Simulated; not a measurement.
# Gaps and forces of glassy 69GeO2-31ZnO (mol %) (78 atoms) up the ladder of functionals, part 3 of 4

Aim: see how levels and forces of glassy 69GeO2-31ZnO (mol %) (78 atoms) change from semilocal to hybrid functionals, and at what cost.

Kohn-Sham DFT, PBE, PAW (set soft_2), plane waves.

The cell: 20 Ge, 9 Zn and 49 O. The quench rate of 20 K/ps far exceeds what a furnace or splat quench reaches. The starting topology of bonds comes from the classical model. The Brillouin zone is sampled at Γ only, in a cell whose shortest periodic width is 10 Å.

So far. Step 5 (Functional LDA): Forces differ from the reference by 186 meV/Å r.m.s., 16 % of their size; the pressure by -8.6 GPa and the gap by -0.11 eV. Step 6 (Functional PBE0): Forces differ from the reference by 206 meV/Å r.m.s., 18 % of their size; the pressure by -5.6 GPa and the gap by +2.5 eV. It took 5.4 min and 21 cycles; the reference's time can't be set against it, since the two runs asked for unlike analyses.

### Step 7. Functional PBEsol

PBEsol restores the gradient expansion of exchange for slowly varying densities and usually gives shorter bonds in solids than PBE.

This step: Kohn-Sham DFT, PBEsol, PAW (set soft_2), plane waves.

input.yaml reads:

```yaml
crystal:
  lattice:
    - [10.46827, 0.0, 0.0]
    - [0.0, 10.46827, 0.0]
    - [0.0, 0.0, 10.46827]
  atoms:
    [... the 78 atom lines of step 2 ...]
kpoints:
  mp_grid: { grid: [1, 1, 1] }
hamiltonian:
  xc: pbesol
scf:
  occupations: { method: fixed }
output:
  forces: true
  stress: true
  populations: true
  dos:
    method: { smearing: { sigma: 0.08 } }
    de: 0.1
    projected: { site_lists: { Ge: [Ge], O: [O], Zn: [Zn] } }
  eigenvalues: true
```

Started as:

```
dft run input.yaml --threads 4 --pin off --max-ram 8192MiB --backend cpu --events-out ev --progress --plain --runs-dir out
```

Numbers of over 12 decimals in the logs are rounded to 6 here.

The log of the run:

```text
[...]
Crystal: 78 atoms, lattice volume = 1147.162 Å³
Basis set: ecut = 420 eV, 22335 PW (Γ), exchange–correlation on 144×144×144 points (8 copies of the dense FFT grid, shifted against one another)
Bands: 419, of which v1, the nominal top of the filled ones, is band 341 counted from 1 (340 counted from 0)
Symmetry: 1 space group operations
[...]
k-points: 1
[...]
SCF iter   1: F=—  HF=-142065.391426 eV  |F-HF|=—  |Δ(HF+E_count)|=         —  Δρ=1.25e-2  dr2=1.40e0  ethr=1.77e-3  ⟨swp⟩=5.0  Hψ=1399  notcnv=0  defer=74
[...]
SCF iter  10: F=—  HF=-142065.017232 eV  |F-HF|=—  |Δ(HF+E_count)|=   7.33e-7  Δρ=4.84e-6  dr2=2.33e-7  ethr=1.47e-11  ⟨swp⟩=12.0  Hψ=2100  notcnv=0
SCF iter  11: F=-142065.017232 eV  HF=-142065.017232 eV  |F-HF|=4.00e-8  |Δ(HF+E_count)|=   5.13e-8  Δρ=1.04e-6  dr2=1.63e-8  ethr=1.47e-11  ⟨swp⟩=3.0  Hψ=1558  notcnv=0
SCF 1 converged in 11 iterations: F = -142065.017232 eV  dr2 = 1.63e-8
[...]
SCF converged after 11 iterations
Free energy (F): -142065.017232 eV
[...]
Internal energy: -142065.017232 eV  (E = F + TS)
E sigma→0 (E₀):  -142065.017232 eV
Fermi energy:    4.277006 eV
[...]
Σ components = -142065.017232   (vs F -142065.017232, Δ=0.00e0)
--- Forces (eV/Å), atoms counted from 1 ---
  atom   1  Ge    -0.09852143    -0.35622828    -0.52819089
  atom   2  Ge    -1.47940926    -1.07797831     0.58779382
  atom   3  Ge     1.36126029    -0.07825301    -0.21891613
  atom   4  Ge     1.38354093     0.96506465     0.77101030
[...]
atom  78  O     -0.08235847     0.17931547    -2.25364633
  max |Σ_I F_I| component: 4.05e-5 eV/Å
--- Stress (GPa, compression-positive) ---
        1.705199       0.274701      -0.606113
        0.274701       3.230632      -0.243413
       -0.606113      -0.243413       3.273619
  P = ⅓ Tr σ = 2.7365 GPa (27.365 kbar)
--- Band table (eV) ---
[...]
--- Löwdin populations: 78 sites ---
  site symbol       q [e]
     0     Ge     12.4241
     1     Ge     12.4431
     2     Ge     12.4243
[...]
77      O      7.0007
  spilling = 0.006090 (of n_electrons = 682.000000)
```

Elapsed: 18 s, on 4 threads of Intel Xeon 6975P-C (Granite Rapids), shared host; peak memory 1.7 GiB; 62 s of CPU time.

Forces differ from the reference by 85 meV/Å r.m.s., 7.5 % of their size; the pressure by -4.2 GPa and the gap by -0.049 eV.

### Step 8. Functional B3LYP

B3LYP mixes in a fifth of exact exchange at all ranges, with LYP correlation.

This step: Kohn-Sham DFT, B3LYP, PAW (set soft_2), plane waves.

Changes to input.yaml since step 7:

```diff
@@ -10,3 +10,3 @@
 hamiltonian:
-  xc: pbesol
+  xc: b3lyp
 scf:
```

The log of the run:

```text
[...]
Crystal: 78 atoms, lattice volume = 1147.162 Å³
Basis set: ecut = 420 eV, 22335 PW (Γ), exchange–correlation on 144×144×144 points (8 copies of the dense FFT grid, shifted against one another)
Bands: 419, of which v1, the nominal top of the filled ones, is band 341 counted from 1 (340 counted from 0)
Symmetry: 1 space group operations
[...]
k-points: 1
[...]
SCF iter   1: F=—  HF=-143886.886659 eV  |F-HF|=—  |Δ(HF+E_count)|=         —  Δρ=1.30e-2  dr2=1.22e0  ethr=1.77e-3  ⟨swp⟩=10.0  Hψ=2054  notcnv=0
[...]
SCF iter   4: F=—  HF=-143886.546418 eV  |F-HF|=—  |Δ(HF+E_count)|=   7.40e-4  Δρ=8.48e-4  dr2=5.47e-3  ethr=1.65e-6  ⟨swp⟩=4.0  Hψ=1071  notcnv=0
SCF iter   5: F=-143886.545878 eV  HF=-143886.545966 eV  |F-HF|=8.76e-5  |Δ(HF+E_count)|=   4.53e-4  Δρ=1.55e-4  dr2=1.93e-4  ethr=8.03e-7  ⟨swp⟩=3.0  Hψ=1051  notcnv=0
SCF 1 stopped early in 5 iterations: F = -143886.545878 eV  dr2 = 1.93e-4
[...]
Frozen-core exchange: fock
SCF iter   1: F=—  HF=-143921.809824 eV  |F-HF|=—  |Δ(HF+E_count)|=         —  Δρ=1.18e-2  dr2=9.14e-1  ethr=2.84e-7  ⟨swp⟩=10.0  Hψ=2430  notcnv=0
[...]
SCF iter   6: F=—  HF=-143921.669770 eV  |F-HF|=—  |Δ(HF+E_count)|=   3.87e-4  Δρ=3.45e-4  dr2=1.35e-3  ethr=2.84e-7  ⟨swp⟩=4.0  Hψ=1249  notcnv=0
SCF iter   7: F=-143921.669387 eV  HF=-143921.669420 eV  |F-HF|=3.32e-5  |Δ(HF+E_count)|=   3.50e-4  Δρ=6.15e-5  dr2=4.45e-5  ethr=1.88e-7  ⟨swp⟩=3.0  Hψ=1014  notcnv=0
SCF 2 stopped early in 7 iterations: F = -143921.669387 eV  dr2 = 4.45e-5
[...]
hybrid outer 1: dexx = +2.444e-1 eV, tail = 6.84e-4 eV
Frozen-core exchange: fock
SCF iter   1: F=—  HF=-143921.667683 eV  |F-HF|=—  |Δ(HF+E_count)|=         —  Δρ=4.95e-5  dr2=1.70e-5  ethr=5.01e-7  ⟨swp⟩=6.0  Hψ=1007  notcnv=0
[...]
SCF iter   5: F=—  HF=-143921.667697 eV  |F-HF|=—  |Δ(HF+E_count)|=   7.03e-8  Δρ=1.23e-6  dr2=1.28e-8  ethr=4.07e-11  ⟨swp⟩=4.0  Hψ=1087  notcnv=0
SCF iter   6: F=-143921.667697 eV  HF=-143921.667697 eV  |F-HF|=1.66e-9  |Δ(HF+E_count)|=  2.91e-11  Δρ=6.57e-7  dr2=7.44e-9  ethr=4.92e-12 (applied; sched 1.18e-12)  ⟨swp⟩=3.0  Hψ=927  notcnv=0
SCF 3 converged in 6 iterations: F = -143921.667697 eV  dr2 = 7.44e-9
[...]
Free energy (F): -143921.667696 eV
Frozen-core exchange: fock
[...]
Internal energy: -143921.667696 eV  (E = F + TS)
E sigma→0 (E₀):  -143921.667696 eV
Fermi energy:    3.172793 eV
[...]
Σ components = -143921.667696   (vs F -143921.667696, Δ=0.00e0)
--- Forces (eV/Å), atoms counted from 1 ---
  atom   1  Ge    -0.20330309    -0.24003919    -0.58519955
  atom   2  Ge    -1.52387164    -1.09181041     0.56657197
  atom   3  Ge     1.45320935    -0.02467776    -0.38677822
  atom   4  Ge     1.49300752     1.03088910     0.84102641
[...]
atom  78  O      0.00495363     0.20490518    -1.97040618
  max |Σ_I F_I| component: 3.15e-4 eV/Å
--- Stress (GPa, compression-positive) ---
        3.223211       0.345827      -0.739191
        0.345827       4.736321      -0.366591
       -0.739191      -0.366591       4.881183
  P = ⅓ Tr σ = 4.2802 GPa (42.802 kbar)
--- Band table (eV) ---
[...]
--- Löwdin populations: 78 sites ---
  site symbol       q [e]
     0     Ge     12.3070
     1     Ge     12.3283
     2     Ge     12.3091
[...]
77      O      7.0596
  spilling = 0.005798 (of n_electrons = 682.000000)
```

Run time: 4.4 min. Hardware: 4 threads; peak memory 4.1 GiB; 16 min of CPU time.

Forces differ from the reference by 157 meV/Å r.m.s., 14 % of their size; the pressure by -2.6 GPa and the gap by +2.0 eV. It took 4.4 min and 18 cycles; the reference's time can't be set against it, since the two runs asked for unlike analyses.

### Step 9. Other settings

Changed here: scf.convergence.dr2_threshold = 1e-11 and scf.occupations.method = "tetrahedron_uncorrected".

This step: Kohn-Sham DFT, PBE, PAW (set soft_2), plane waves.

Changes to input.yaml since step 8:

```diff
@@ -10,5 +10,6 @@
 hamiltonian:
-  xc: b3lyp
+  xc: pbe
 scf:
-  occupations: { method: fixed }
+  occupations: { method: tetrahedron_uncorrected }
+  convergence: { dr2_threshold: 1.0e-11 }
 output:
```

The log of the run:

```text
Warning: scf.occupations.method: one k-point leaves the tetrahedra no width, so the bands are filled by fermi_dirac at 0.0002 eV. In a gap the Fermi level, from which typed energy windows count, stands in the middle, and a product that sums over its own mesh keeps the tetrahedra and counts from the valence top. [...]
[...]
Crystal: 78 atoms, lattice volume = 1147.162 Å³
Basis set: ecut = 420 eV, 22335 PW (Γ), exchange–correlation on 144×144×144 points (8 copies of the dense FFT grid, shifted against one another)
Bands: 419, of which v1, the nominal top of the filled ones, is band 341 counted from 1 (340 counted from 0)
Symmetry: 1 space group operations
[...]
k-points: 1
[...]
SCF iter   1: F=—  HF=-143559.829138 eV  |F-HF|=—  |Δ(HF+E_count)|=         —  Δρ=2.77e-3  dr2=8.71e-2  ethr=1.77e-3  ⟨swp⟩=6.0  Hψ=1661  notcnv=0
[...]
SCF iter  14: F=—  HF=-143559.839247 eV  |F-HF|=—  |Δ(HF+E_count)|=  1.46e-10  Δρ=6.65e-8  dr2=4.56e-11  ethr=1.00e-12  ⟨swp⟩=1.0  Hψ=349  notcnv=0  defer=70
SCF iter  15: F=-143559.839247 eV  HF=-143559.839247 eV  |F-HF|=8.73e-11  |Δ(HF+E_count)|=  8.73e-11  Δρ=2.37e-8  dr2=8.20e-12  ethr=1.00e-12  ⟨swp⟩=11.0  Hψ=2201  notcnv=0
SCF 1 converged in 15 iterations: F = -143559.839247 eV  dr2 = 8.20e-12
[...]
SCF converged after 15 iterations
Free energy (F): -143559.839247 eV
[...]
Internal energy: -143559.839247 eV  (E = F + TS)
E sigma→0 (E₀):  -143559.839247 eV
Fermi energy:    5.106853 eV
[...]
Σ components = -143559.839247   (vs F -143559.839247, Δ=0.00e0)
--- Forces (eV/Å), atoms counted from 1 ---
  atom   1  Ge    -0.12096390    -0.44574656    -0.55726136
  atom   2  Ge    -1.47583888    -1.12304231     0.62015271
  atom   3  Ge     1.41208372    -0.05068345    -0.15887758
  atom   4  Ge     1.46203796     1.00524266     0.82843327
[...]
atom  78  O     -0.09918207     0.27052077    -2.26236067
  max |Σ_I F_I| component: 8.13e-6 eV/Å
--- Stress (GPa, compression-positive) ---
        5.863972       0.279111      -0.467194
        0.279111       7.291186      -0.241618
       -0.467194      -0.241618       7.627290
  P = ⅓ Tr σ = 6.9275 GPa (69.275 kbar)
--- Band table (eV) ---
[...]
--- Löwdin populations: 78 sites ---
  site symbol       q [e]
     0     Ge     12.3924
     1     Ge     12.4122
     2     Ge     12.3943
[...]
77      O      7.0161
  spilling = 0.005901 (of n_electrons = 682.000000)
```

Run time: 22 s. Hardware: 4 threads; peak memory 1.7 GiB; 76 s of CPU time.

Notices of the run: tetrahedra set aside.

The program set the tetrahedra aside and kept another filling, so they aren't tested. Forces differ from the reference by 0.009 meV/Å r.m.s., 8.0e-4 % of their size.

### Step 10. Cost against change

Differences are against the plane-wave reference (Kohn-Sham DFT, PBE, PAW (set soft_2), plane waves), whose r.m.s. force component is 1.14 eV/Å. Energies are set beside the reference only for runs with its functional, potentials and electron count. Times are for 4 threads of Intel Xeon 6975P-C (Granite Rapids), shared host. The reference's time includes grids, which some other runs skip.

| run | Δ force, r.m.s. (meV/Å) | share of r.m.s. force (%) | Δ energy (meV/atom) | Δ pressure (GPa) | Δ gap (eV) | cycles | time | host memory (GiB) |
| --- | --- | --- | --- | --- | --- | --- | --- | --- |
| reference | - | - | - | - | - | 10 | 18 s | 1.7 |
| functional HSE06 | 207 | 18.2 | - | -5.47 | 1.71 | 22 | 5.7 min | 4.1 |
| functional r2SCAN (500 eV) | 152 | 13.4 | - | -5.70 | 0.516 | 10 | 39 s | 3.4 |
| functional LDA | 186 | 16.3 | - | -8.59 | -0.11 | 11 | 17 s | 1.6 |
| functional PBE0 | 206 | 18.1 | - | -5.56 | 2.47 | 21 | 5.4 min | 4.1 |
| functional PBEsol | 85.3 | 7.49 | - | -4.19 | -0.0494 | 11 | 18 s | 1.7 |
| functional B3LYP | 157 | 13.8 | - | -2.65 | 1.96 | 18 | 4.4 min | 4.1 |
| scf.convergence.dr2_threshold = 1e-11 and scf.occupations.method = "tetrahedron_uncorrected" | 0.009 | 8.0e-4 | 0 | 0 | -1.0e-4 | 15 | 22 s | 1.7 |

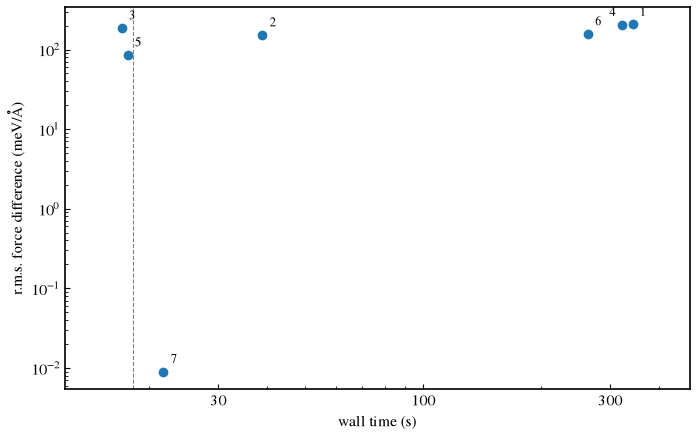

Force difference from the reference against wall time; the dashed line marks the reference's time. Points: 1 functional HSE06; 2 functional r2SCAN (500 eV); 3 functional LDA; 4 functional PBE0; 5 functional PBEsol; 6 functional B3LYP; 7 scf.convergence.dr2_threshold = 1e-11 and scf.occupations.method = "tetrahedron_uncorrected".

### Step 11. The reference in detail

The comparisons rest on this run, so its electronic structure is set out here.

Neighbours are counted within 2.12 Å (O-Ge), 2.43 Å (O-Zn).

Length of the force by element and coordination:

```csv
element,coordination,atoms,mean length of the force (eV/Å),spread,least,most
Ge,all,20,2.18,0.896,0.642,3.85
Ge,4,19,2.19,0.918,0.642,3.85
Ge,5,1,2.04,0,2.04,2.04
O,all,49,1.73,0.809,0.345,3.99
O,2,33,1.76,0.861,0.345,3.99
O,3,14,1.71,0.685,0.840,3.05
O,4,2,1.42,0.622,0.800,2.04
Zn,all,9,1.17,0.359,0.578,1.71
Zn,3,2,1.22,0.0709,1.15,1.29
Zn,4,6,1.26,0.354,0.751,1.71
Zn,5,1,0.578,0,0.578,0.578
```

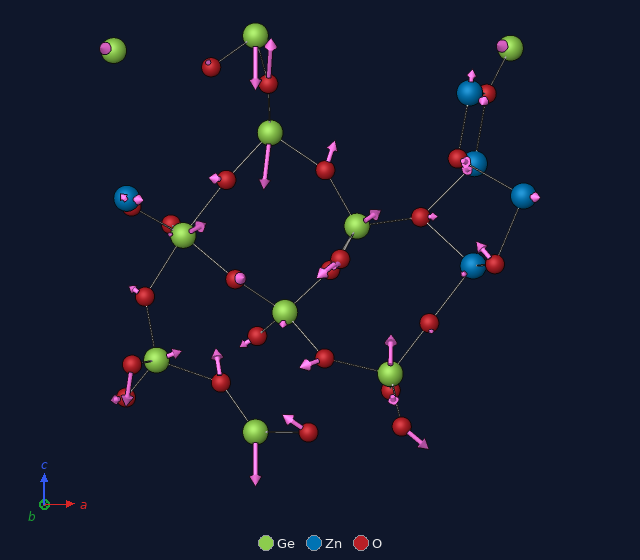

Forces as arrows; the longest in the cell is 3.99 eV/Å. Drawn is a slice 5 Å thick, seen along the normal of the ac plane. Bonds to atoms that aren't drawn are left out.

Löwdin charges by element and coordination (they lack the spilled electrons, 0.052 e an atom on average):

```csv
element,coordination,atoms,mean charge (e),spread,least,most
Ge,all,20,1.60,0.0318,1.54,1.66
Ge,4,19,1.61,0.0311,1.54,1.66
Ge,5,1,1.56,0,1.56,1.56
O,all,49,-0.846,0.0958,-1.02,-0.738
O,2,33,-0.795,0.0549,-0.945,-0.738
O,3,14,-0.943,0.0799,-1.02,-0.791
O,4,2,-0.996,0.0089,-1.00,-0.987
Zn,all,9,1.48,0.0112,1.46,1.50
Zn,3,2,1.48,0.0015,1.48,1.48
Zn,4,6,1.48,0.0125,1.46,1.50
Zn,5,1,1.50,0,1.50,1.50
```

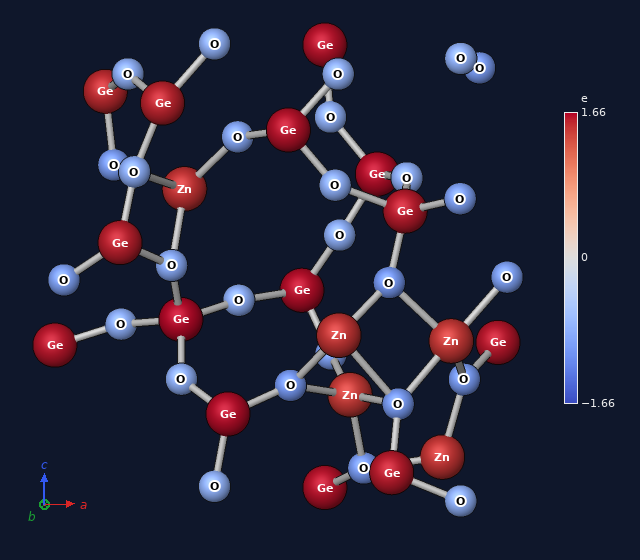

Atoms coloured by Löwdin charge. Drawn is a slice 5 Å thick, seen along the normal of the ac plane. Bonds to atoms that aren't drawn are left out.

States in the cell by windows of 1 eV, zero at the Fermi level; the larger projections on atomic orbitals stand beside the total:

| from (eV) | to (eV) | total | O p | Zn d | Ge p | Ge s |
| --- | --- | --- | --- | --- | --- | --- |
| -14 | -11 | 0.0 | 0.0 | 0.0 | 0.0 | 0.0 |
| -11 | -10 | 4.0 | 2.3 | 0.0 | 0.1 | 1.3 |
| -10 | -9 | 11.2 | 6.5 | 0.1 | 0.5 | 3.1 |
| -9 | -8 | 8.7 | 5.1 | 0.3 | 0.6 | 1.9 |
| -8 | -7 | 12.9 | 7.6 | 1.3 | 1.1 | 1.8 |
| -7 | -6 | 39.4 | 17.1 | 17.0 | 3.5 | 0.5 |
| -6 | -5 | 68.2 | 22.9 | 38.6 | 4.9 | 0.2 |
| -5 | -4 | 40.0 | 16.3 | 19.1 | 2.1 | 0.2 |
| -4 | -3 | 43.7 | 31.7 | 6.0 | 3.0 | 0.3 |
| -3 | -2 | 59.5 | 52.0 | 3.3 | 1.8 | 0.2 |
| -2 | -1 | 65.1 | 59.9 | 2.6 | 0.9 | 0.1 |
| -1 | 0 | 29.0 | 27.0 | 0.9 | 0.4 | 0.0 |
| 0 | 1 | 2.2 | 2.1 | 0.1 | 0.0 | 0.0 |
| 1 | 2 | 2.0 | 0.1 | 0.0 | 0.0 | 0.6 |
| 2 | 3 | 0.0 | 0.0 | 0.0 | 0.0 | 0.0 |
| 3 | 4 | 12.9 | 2.6 | 0.0 | 1.4 | 3.4 |
| 4 | 5 | 10.7 | 2.0 | 0.0 | 1.5 | 2.9 |

The curve was stored every 0.100 eV, coarse against its broadening of 0.08 eV, so these counts are rough.

With fixed occupations the program's Fermi level is the highest filled level; weight inside the gap is the broadening of levels at its edges.

Between -25 and -14 eV lie 298 more states.

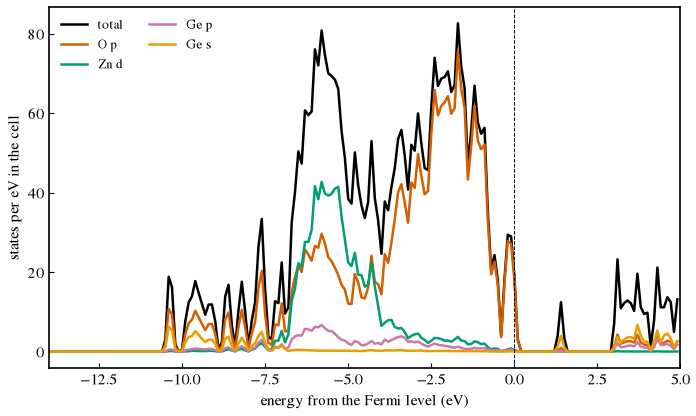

Total and projected density of states, with the broadening of the input.

The levels nearest the highest filled one (over half full), pooled over k-points and spins:

```
level less the highest filled one (eV)  occupation
                                -0.509           2
                                -0.248           2
                                -0.226           2
                                -0.129           2
                               -0.0736           2
                                     0           2
                                  1.41           0
                                  3.09           0
                                  3.14           0
                                  3.33           0
                                  3.48           0
                                  3.67           0
```

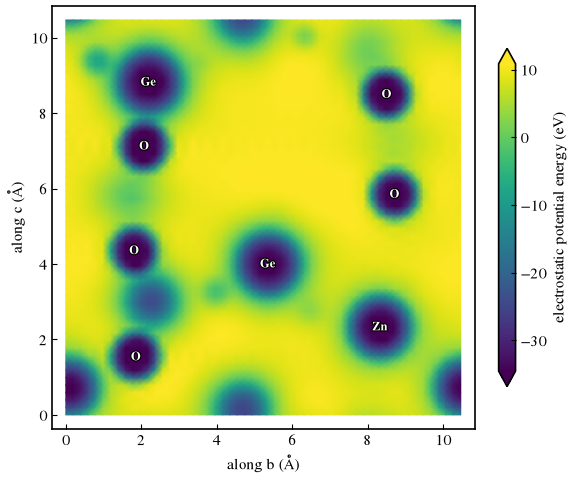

Electrostatic potential energy in the bc plane at fractional x = 0.635, with atoms of Ge and Zn and O within 0.2 Å of it. With pseudopotentials it is smooth inside the atoms' cores, unlike the true potential. The map starts off the cell's origin, so that atoms lie inside it.

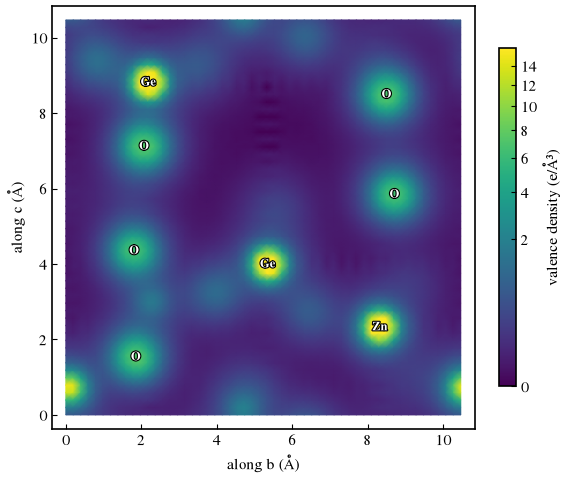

Valence density in the bc plane at fractional x = 0.635, with atoms of Ge and Zn and O within 0.2 Å of it. It is the smooth field of the valence electrons, not physical close to the nuclei. The map starts off the cell's origin, so that atoms lie inside it. The colour scale is stretched toward low values.

Mean Löwdin charges: Ge +1.60, O -0.85, Zn +1.48 e (they miss 0.59 % of the electrons, so they add up to more than the cell's charge).

[end of part 3 of 4]

[Logs are printed without paths, hosts, clocks, repeated set-up lines and the standing remarks that a program may print on its own settings, such as how far it seeks lower states.]

[Hosts, paths, dates, database ids (printed as entryN), source tags and the programs' standing remarks are cut or masked in the printed files.]
